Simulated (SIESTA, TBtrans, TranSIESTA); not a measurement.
# V chain with one bond drawn out by 0.9 Å: electron transport, part 5 of 6

Wanted: T(E) and the current-voltage curve of V chain with one bond drawn out by 0.9 Å. The current runs along the third cell vector; the first and last atoms are layers of the leads.

SIESTA 5.4.2, TranSIESTA 5.4.2 and TBtrans 5.4.2; PBE, numerical atomic orbitals (DZP), PseudoDojo norm-conserving files converted to PSML; Green functions with half-infinite leads (the session's first sound run).

So far. Step 10 (Transmission and current under bias, bias 0.9 V): The current is 74.0 μA for both spins, so I/V is 1.06 G0. TBtrans prints each spin apart. It rests on the potential of the step before, which overshoots the leads' levels, so it shares that doubt. Step 12 (The open system under bias, bias 1.2 V): Under bias the cycle did not settle; smaller steps in voltage or gentler mixing are the usual cure. The sweep ends here.

## Step 14: The electrode run with other settings

This step: CA, numerical atomic orbitals (DZP), PseudoDojo norm-conserving files converted to PSML; periodic bulk run (SIESTA 5.4.2).

System of this step: principal layer of the lead. The cell holds 4 atoms: 4 V. Cell: a = 9.000 Å, b = 9.000 Å, c = 8.800 Å, α = 90.0°, β = 90.0°, γ = 90.0°. Vacuum lies along a and b. The structure's axis is c.

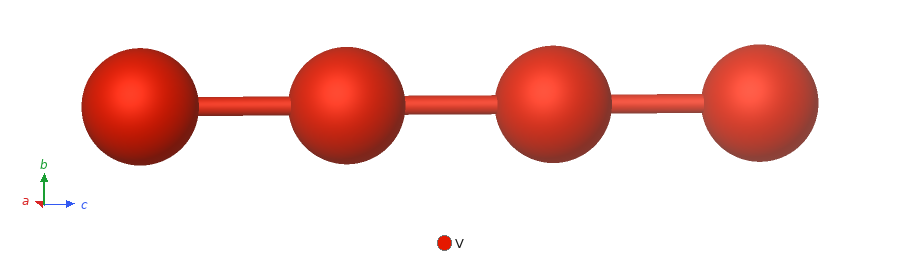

The cell of this step (vanadium red).

Contents of ELEC.fdf:

```
SystemLabel ELEC
NumberOfAtoms 4
NumberOfSpecies 1
%block ChemicalSpeciesLabel
  1 23 V
%endblock ChemicalSpeciesLabel
LatticeConstant 1.0 Ang
%block LatticeVectors
  9.000000 0.000000 0.000000
  0.000000 9.000000 0.000000
  0.000000 0.000000 8.800000
%endblock LatticeVectors
AtomicCoordinatesFormat Ang
%block AtomicCoordinatesAndAtomicSpecies
  4.500000 4.500000 1.100000 1
  4.500000 4.500000 3.300000 1
  4.500000 4.500000 5.500000 1
  4.500000 4.500000 7.700000 1
%endblock AtomicCoordinatesAndAtomicSpecies
%block DM.InitSpin
  1 2.00
  2 2.00
  3 2.00
  4 2.00
%endblock DM.InitSpin
XC.Functional LDA
XC.Authors CA
PAO.BasisSize DZP
PAO.EnergyShift 0.01 Ry
PAO.SplitNorm 0.15
Mesh.Cutoff 300 Ry
ElectronicTemperature 300 K
Spin polarized
MaxSCFIterations 200
SCF.MustConverge true
SCF.DM.Tolerance 0.0001
SCF.H.Tolerance 0.001 eV
SCF.Mixer.Method Pulay
SCF.Mixer.Weight 0.05
SCF.Mixer.History 10
WriteMullikenPop 1
%block kgrid.MonkhorstPack
  1 0 0 0.0
  0 1 0 0.0
  0 0 36 0.0
%endblock kgrid.MonkhorstPack
Diag.ParallelOverK true
TS.HS.Save true
TS.DE.Save true
```

Run with:

```bash
$ OMP_NUM_THREADS=1 mpirun -n 4 siesta ELEC.fdf > main.v0.lead.out
```

What it wrote:

```text
[set-up: chosen lines alone; mixer, timer, moment and ruler lines and repeats of a warning are left out throughout]
                           *  WELCOME TO SIESTA  *
reinit: Reading from file ELEC.fdf
reinit: System Label: ELEC
Semicore shell(s) with  8 electrons included in the valence for V
%block PAO.Basis                 # Define Basis set
# WARNING: This information might be incomplete!
V                     5                    # Species label, number of l-shells
 n=3   0   1                         # n, l, Nzeta
   2.716
   1.000
 n=4   0   2                         # n, l, Nzeta
   7.282      5.425
   1.000      1.000
 n=3   1   1                         # n, l, Nzeta
   3.033
   1.000
 n=4   1   1                         # n, l, Nzeta
   7.282
   1.000
 n=3   2   2                         # n, l, Nzeta
   4.898      3.205
   1.000      1.000
%endblock PAO.Basis
siesta: System type = chain
initatomlists: Number of atoms, orbitals, and projectors:      4    76    72
redata: Spin configuration                          = collinear
redata: Mesh Cutoff                                 =   300.0000 Ry
redata: Max. number of SCF Iter                     =      200
Total number of electrons:    52.000000
siesta: k-grid: Number of k-points = 19
Attempting to read DM from file... Failed...
InitMesh: MESH = 96 x 96 x 96 = 884736
InitMesh: Mesh cutoff (required, used) =   300.000   314.456 Ry
[...]
iscf     Eharris(eV)        E_KS(eV)     FreeEng(eV)     dDmax    Ef(eV) dHmax(eV)
   scf:    1    -7978.752491    -7992.451326    -7992.471942  0.619712 -3.928325  2.225438
   scf:    2    -7992.706972    -7992.580052    -7992.600131  0.012057 -3.884441  2.038170
   scf:    3    -7993.861219    -7993.338014    -7993.358824  0.130834 -3.402826  0.352863
   scf:    4    -7993.367553    -7993.353520    -7993.374147  0.008324 -3.399522  0.196006
   scf:    5    -7993.294824    -7993.332339    -7993.353515  0.037028 -3.276360  0.335245
   scf:    6    -7993.396213    -7993.367475    -7993.388257  0.026969 -3.291057  0.193313
   scf:    7    -7993.366707    -7993.367127    -7993.387905  0.001275 -3.295997  0.161016
   scf:    8    -7993.379771    -7993.373224    -7993.393732  0.009821 -3.334594  0.059269
   scf:    9    -7993.368516    -7993.371825    -7993.392653  0.005635 -3.364649  0.174525
   scf:   10    -7993.374249    -7993.373101    -7993.393849  0.001801 -3.358845  0.124211
   scf:   11    -7993.375079    -7993.374298    -7993.394875  0.002616 -3.346193  0.016818
   scf:   12    -7993.374328    -7993.374314    -7993.394884  0.000111 -3.345526  0.011169
   scf:   13    -7993.374328    -7993.374321    -7993.394889  0.000145 -3.344765  0.007647
   scf:   14    -7993.374274    -7993.374301    -7993.394866  0.000484 -3.348147  0.022974
   scf:   15    -7993.374408    -7993.374353    -7993.394885  0.000612 -3.346005  0.013200
   scf:   16    -7993.374352    -7993.374352    -7993.394885  0.000014 -3.346043  0.013365
   scf:   17    -7993.374355    -7993.374355    -7993.394897  0.000339 -3.343943  0.001642
   scf:   18    -7993.374353    -7993.374354    -7993.394897  0.000056 -3.343665  0.000023
SCF Convergence by DM+H criterion
max |DM_out - DM_in|         :     0.0000558106
max |H_out - H_in|      (eV) :     0.0000234027
SCF cycle converged after 18 iterations
[...]
siesta: E_KS(eV) =            -7993.3744
[...]
Max    0.000000    constrained
[...]
siesta: Final energy (eV):
siesta:  Band Struct. =   -1604.364006
siesta:       Kinetic =    3378.440094
siesta:       Hartree =    6424.036201
siesta:         Edftu =       0.000000
siesta:       Eso     =       0.000000
siesta:    Ext. field =       0.000000
siesta:         Exch. =   -1115.435791
siesta:         Corr. =    -106.903394
siesta:     Bulk bias =       0.000000
siesta:   Exch.-corr. =   -1222.339186
siesta:  Ion-electron =  -16587.116327
siesta:       Ion-ion =      13.604864
siesta:       Ekinion =       0.000000
siesta: D3 dispersion =       0.000000
siesta:         Total =   -7993.374354
siesta:         Fermi =      -3.343665
[...]
WARNING: BASIS_ENTHALPY and BASIS_HARRIS_ENTHALPY files are deprecated. They will be removed in future releases.
[...]
Mulliken Atomic Populations:
Atom #   charge [q] valence [e]      Sz [e]  Species
     1     0.000000   13.000000    1.449067  V
     2    -0.000000   13.000000    1.449067  V
     3     0.000000   13.000000    1.449067  V
     4    -0.000000   13.000000    1.449067  V
-------------------------------------------
 Total    -0.000000                5.796268
[...]
Job completed
Job completed
```

The job ended after 3.9 s (4 MPI ranks of Arm Neoverse V2, shared host; peak memory 0.74 GiB).

The run finished with changed settings (xc = "CA", negf = false and bias = [0]); it serves as a test.

## Step 15: Self-consistent junction, 0 V (run 2)

This step: CA, numerical atomic orbitals (DZP), PseudoDojo norm-conserving files converted to PSML; periodic run of the junction (SIESTA 5.4.2).

System of this step: V chain with one bond drawn out by 0.9 Å. The cell holds 12 atoms: 12 V. Cell: a = 9.000 Å, b = 9.000 Å, c = 27.300 Å, α = 90.0°, β = 90.0°, γ = 90.0°. Regions: left electrode layer, 4 atoms (4 V); scattering region, 4 atoms (4 V); right electrode layer, 4 atoms (4 V). Vacuum lies along a and b. The structure's axis is c.

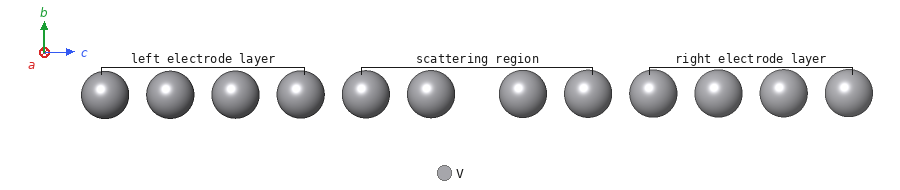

The cell of this step (vanadium grey).

Changed here: functional CA, periodic cell. The functional moves the levels of the channel against the Fermi level. The pseudopotentials stay those of the first functional, a mismatch that the program tolerates. The electrode was run again at this level first.

Contents of DEV.fdf:

```
SystemLabel DEV
NumberOfAtoms 12
NumberOfSpecies 1
%block ChemicalSpeciesLabel
  1 23 V
%endblock ChemicalSpeciesLabel
LatticeConstant 1.0 Ang
%block LatticeVectors
  9.000000 0.000000 0.000000
  0.000000 9.000000 0.000000
  0.000000 0.000000 27.300000
%endblock LatticeVectors
AtomicCoordinatesFormat Ang
%block AtomicCoordinatesAndAtomicSpecies
  4.500000 4.500000 1.100000 1
  4.500000 4.500000 3.300000 1
  4.500000 4.500000 5.500000 1
  4.500000 4.500000 7.700000 1
  4.500000 4.500000 9.900000 1
  4.500000 4.500000 12.100000 1
  4.500000 4.500000 15.200000 1
  4.500000 4.500000 17.400000 1
  4.500000 4.500000 19.600000 1
  4.500000 4.500000 21.800000 1
  4.500000 4.500000 24.000000 1
  4.500000 4.500000 26.200000 1
%endblock AtomicCoordinatesAndAtomicSpecies
%block DM.InitSpin
  1 2.00
  2 2.00
  3 2.00
  4 2.00
  5 2.00
  6 2.00
  7 2.00
  8 2.00
  9 2.00
  10 2.00
  11 2.00
  12 2.00
%endblock DM.InitSpin
XC.Functional LDA
XC.Authors CA
PAO.BasisSize DZP
PAO.EnergyShift 0.01 Ry
PAO.SplitNorm 0.15
Mesh.Cutoff 300 Ry
ElectronicTemperature 300 K
Spin polarized
MaxSCFIterations 200
SCF.MustConverge true
SCF.DM.Tolerance 0.0001
SCF.H.Tolerance 0.001 eV
SCF.Mixer.Method Pulay
SCF.Mixer.Weight 0.05
SCF.Mixer.History 10
WriteMullikenPop 1
%block kgrid.MonkhorstPack
  1 0 0 0.0
  0 1 0 0.0
  0 0 6 0.0
%endblock kgrid.MonkhorstPack
%block TS.Elecs
  Left
  Right
%endblock TS.Elecs
%block TS.Elec.Left
  HS ELEC.TSHS
  DM-init bulk
  chemical-potential Left
  semi-inf-direction -A3
  electrode-position 1
  bulk true
  Eta 0.0001 eV
  Out-of-core true
  tbt.Out-of-core false
%endblock TS.Elec.Left
%block TS.Elec.Right
  HS ELEC.TSHS
  DM-init bulk
  chemical-potential Right
  semi-inf-direction +A3
  electrode-position end -1
  bulk true
  Eta 0.0001 eV
  Out-of-core true
  tbt.Out-of-core false
%endblock TS.Elec.Right
%block TS.ChemPots
  Left
  Right
%endblock TS.ChemPots
%block TS.ChemPot.Left
  mu V/2
  contour.eq
    begin
      C-Left
      T-Left
    end
%endblock TS.ChemPot.Left
%block TS.Contour.C-Left
  part circle
  from -90.0 eV + V/2 to -10 kT + V/2
  points 40
  method g-legendre
%endblock TS.Contour.C-Left
%block TS.Contour.T-Left
  part tail
  from prev to inf
  points 10
  method g-fermi
%endblock TS.Contour.T-Left
%block TS.ChemPot.Right
  mu -V/2
  contour.eq
    begin
      C-Right
      T-Right
    end
%endblock TS.ChemPot.Right
%block TS.Contour.C-Right
  part circle
  from -90.0 eV - V/2 to -10 kT - V/2
  points 40
  method g-legendre
%endblock TS.Contour.C-Right
%block TS.Contour.T-Right
  part tail
  from prev to inf
  points 10
  method g-fermi
%endblock TS.Contour.T-Right
TS.Elecs.Neglect.Principal true
TS.Contours.Eq.Pole 2.5 eV
%block TS.Contours.nEq
  neq
%endblock TS.Contours.nEq
%block TS.Contour.nEq.neq
  part line
  from -|V|/2 - 5 kT to |V|/2 + 5 kT
  delta 0.02 eV
  method mid-rule
%endblock TS.Contour.nEq.neq
SaveElectrostaticPotential true
DM.UseSaveDM true
SolutionMethod diagon
TS.HS.Save true
```

Run with:

```bash
$ OMP_NUM_THREADS=1 mpirun -n 4 siesta DEV.fdf > main.v0.scf0.out
```

What it wrote:

```text
[set-up: chosen lines alone; mixer, timer, moment and ruler lines and repeats of a warning are left out throughout]
                           *  WELCOME TO SIESTA  *
reinit: Reading from file DEV.fdf
reinit: System Label: DEV
Semicore shell(s) with  8 electrons included in the valence for V
# WARNING: This information might be incomplete!
siesta: System type = chain
initatomlists: Number of atoms, orbitals, and projectors:     12   228   216
redata: Spin configuration                          = collinear
redata: Mesh Cutoff                                 =   300.0000 Ry
redata: Max. number of SCF Iter                     =      200
Total number of electrons:   156.000000
siesta: k-grid: Number of k-points = 4
Attempting to read DM from file... Failed...
InitMesh: MESH = 96 x 96 x 288 = 2654208
InitMesh: Mesh cutoff (required, used) =   300.000   307.583 Ry
[...]
iscf     Eharris(eV)        E_KS(eV)     FreeEng(eV)     dDmax    Ef(eV) dHmax(eV)
   scf:    1   -23814.186954   -23934.426887   -23934.483255  0.626258 -3.809536 30.051817
   scf:    2   -23123.439907   -23748.440140   -23748.519794  0.935376 -3.742977 65.317679
   scf:    3   -23982.794403   -23966.142573   -23966.183707  0.498226 -3.803983 11.884451
   scf:    4   -23977.946687   -23977.061742   -23977.108440  0.208265 -3.779309  2.162534
   scf:    5   -23977.486020   -23977.333080   -23977.381469  0.020479 -3.747668  2.082965
   scf:    6   -23978.408842   -23977.922658   -23977.978285  0.049441 -3.679403  1.484435
   scf:    7   -23979.248502   -23978.908528   -23978.969135  0.169080 -3.382440  1.603488
   scf:    8   -23979.266227   -23979.125151   -23979.191201  0.021535 -3.359382  0.955525
   scf:    9   -23979.203028   -23979.172231   -23979.242852  0.011532 -3.336554  0.831007
   scf:   10   -23978.743172   -23979.115235   -23979.173835  0.044723 -3.286704  1.685542
   scf:   11   -23979.437712   -23979.318826   -23979.382718  0.016963 -3.256486  0.777381
   scf:   12   -23979.346570   -23979.357974   -23979.424246  0.010338 -3.240588  0.281245
   scf:   13   -23979.313055   -23979.351921   -23979.415767  0.010568 -3.248475  0.713925
   scf:   14   -23979.369216   -23979.370788   -23979.436519  0.006461 -3.240230  0.233521
   scf:   15   -23979.458686   -23979.411861   -23979.476271  0.025524 -3.229888  0.308862
   scf:   16   -23979.420325   -23979.416754   -23979.480411  0.002633 -3.236600  0.158717
   scf:   17   -23979.418197   -23979.417548   -23979.481178  0.001102 -3.235310  0.197222
   scf:   18   -23979.425839   -23979.421618   -23979.484715  0.004199 -3.235696  0.197932
   scf:   19   -23979.449075   -23979.433274   -23979.494594  0.014494 -3.237305  0.110660
   scf:   20   -23979.435047   -23979.434209   -23979.495393  0.001239 -3.238136  0.059563
   scf:   21   -23979.435761   -23979.434979   -23979.496081  0.001448 -3.237449  0.041999
   scf:   22   -23979.437631   -23979.436290   -23979.496909  0.002414 -3.239405  0.032849
   scf:   23   -23979.438540   -23979.437386   -23979.497689  0.002288 -3.238606  0.036492
   scf:   24   -23979.438651   -23979.438010   -23979.498087  0.001435 -3.238853  0.030465
   scf:   25   -23979.439691   -23979.438836   -23979.498504  0.001811 -3.238722  0.024532
   scf:   26   -23979.442708   -23979.440494   -23979.499225  0.005122 -3.237719  0.015847
   scf:   27   -23979.439977   -23979.440207   -23979.499140  0.002049 -3.236969  0.023056
   scf:   28   -23979.440878   -23979.440529   -23979.499273  0.001168 -3.236719  0.020631
   scf:   29   -23979.441216   -23979.440860   -23979.499444  0.000980 -3.235666  0.016917
   scf:   30   -23979.441640   -23979.441225   -23979.499609  0.001274 -3.234513  0.008817
   scf:   31   -23979.441434   -23979.441328   -23979.499653  0.000447 -3.234399  0.006956
   scf:   32   -23979.441433   -23979.441380   -23979.499688  0.000376 -3.234382  0.006981
   scf:   33   -23979.441568   -23979.441472   -23979.499716  0.000411 -3.234457  0.007424
   scf:   34   -23979.441529   -23979.441501   -23979.499725  0.000162 -3.234516  0.006124
   scf:   35   -23979.441674   -23979.441585   -23979.499748  0.000463 -3.234492  0.007886
   scf:   36   -23979.441923   -23979.441741   -23979.499777  0.000897 -3.234358  0.007500
   scf:   37   -23979.441851   -23979.441794   -23979.499785  0.000396 -3.234284  0.006682
   scf:   38   -23979.441744   -23979.441769   -23979.499790  0.000219 -3.234181  0.004702
   scf:   39   -23979.441699   -23979.441733   -23979.499799  0.000326 -3.234060  0.003776
   scf:   40   -23979.441582   -23979.441655   -23979.499812  0.000579 -3.234073  0.004332
   scf:   41   -23979.441706   -23979.441680   -23979.499817  0.000253 -3.234053  0.003981
   scf:   42   -23979.441708   -23979.441694   -23979.499820  0.000261 -3.234216  0.001646
   scf:   43   -23979.441693   -23979.441693   -23979.499821  0.000057 -3.234227  0.001614
   scf:   44   -23979.441705   -23979.441699   -23979.499822  0.000093 -3.234237  0.001374
   scf:   45   -23979.441692   -23979.441695   -23979.499822  0.000071 -3.234235  0.001099
   scf:   46   -23979.441717   -23979.441706   -23979.499823  0.000115 -3.234233  0.001153
   scf:   47   -23979.441703   -23979.441704   -23979.499823  0.000043 -3.234245  0.001177
   scf:   48   -23979.441692   -23979.441698   -23979.499824  0.000145 -3.234215  0.001197
   scf:   49   -23979.441708   -23979.441703   -23979.499824  0.000029 -3.234203  0.000876
SCF Convergence by DM+H criterion
max |DM_out - DM_in|         :     0.0000293368
max |H_out - H_in|      (eV) :     0.0008757916
SCF cycle converged after 49 iterations
[...]
siesta: E_KS(eV) =           -23979.4417
[...]
Max    1.871763    constrained
[...]
siesta: Final energy (eV):
siesta:  Band Struct. =   -4794.381266
siesta:       Kinetic =   10144.910732
siesta:       Hartree =   19058.778169
siesta:         Edftu =       0.000000
siesta:       Eso     =       0.000000
siesta:    Ext. field =       0.000000
siesta:         Exch. =   -3348.174349
siesta:         Corr. =    -319.844814
siesta:     Bulk bias =       0.000000
siesta:   Exch.-corr. =   -3668.019163
siesta:  Ion-electron =  -49324.032437
siesta:       Ion-ion =    -191.079004
siesta:       Ekinion =       0.000000
siesta: D3 dispersion =       0.000000
siesta:         Total =  -23979.441703
siesta:         Fermi =      -3.234203
siesta: Atomic forces (eV/Ang):
siesta:      1    0.000000   -0.000000   -0.926986
siesta:      2   -0.000000   -0.000000    0.916737
siesta:      3   -0.000000   -0.000000   -0.763759
siesta:      4   -0.000000   -0.000000    0.253748
siesta:      5   -0.000000   -0.000000    0.916708
siesta:      6   -0.000000   -0.000000   -1.871763
siesta:      7    0.000000   -0.000000    1.871751
siesta:      8   -0.000000   -0.000000   -0.916733
siesta:      9   -0.000000   -0.000000   -0.253739
siesta:     10   -0.000000   -0.000000    0.763789
siesta:     11   -0.000000    0.000000   -0.916731
siesta:     12   -0.000000   -0.000000    0.926979
siesta: ----------------------------------------
siesta:    Tot   -0.000000   -0.000000    0.000000
[...]
WARNING: BASIS_ENTHALPY and BASIS_HARRIS_ENTHALPY files are deprecated. They will be removed in future releases.
[...]
Mulliken Atomic Populations:
Atom #   charge [q] valence [e]      Sz [e]  Species
     1     0.002321   12.997679    1.499811  V
     2    -0.006402   13.006402    1.647849  V
     3     0.005758   12.994242    1.151720  V
     4    -0.007013   13.007013    1.927380  V
     5    -0.065021   13.065021    0.525062  V
     6     0.070359   12.929641    2.965810  V
     7     0.070365   12.929635    2.965805  V
     8    -0.065028   13.065028    0.525066  V
     9    -0.007014   13.007014    1.927379  V
    10     0.005752   12.994248    1.151722  V
    11    -0.006392   13.006392    1.647843  V
    12     0.002315   12.997685    1.499815  V
-------------------------------------------
 Total     0.000000               19.435260
[...]
dhscf: Vacuum level (max, mean) =   -0.051047   -0.090141 eV
[...]
Job completed
Job completed
```

The job ended after 31 s (4 MPI ranks; peak memory 1 GiB).

The run finished with changed settings (xc = "CA", negf = false and bias = [0]); it serves as a test.

(Continued in part 6 of 6.)

[Logs are printed without paths, hosts, clocks, repeated set-up lines and the standing remarks that a program may print on its own settings, such as how far it seeks lower states.]

[Hosts, paths, dates, database ids (printed as entryN), source tags and the programs' standing remarks are cut or masked in the printed files.]

[The hand estimate by Mott's formula is printed only where it lies within 25 % of the full integral.]
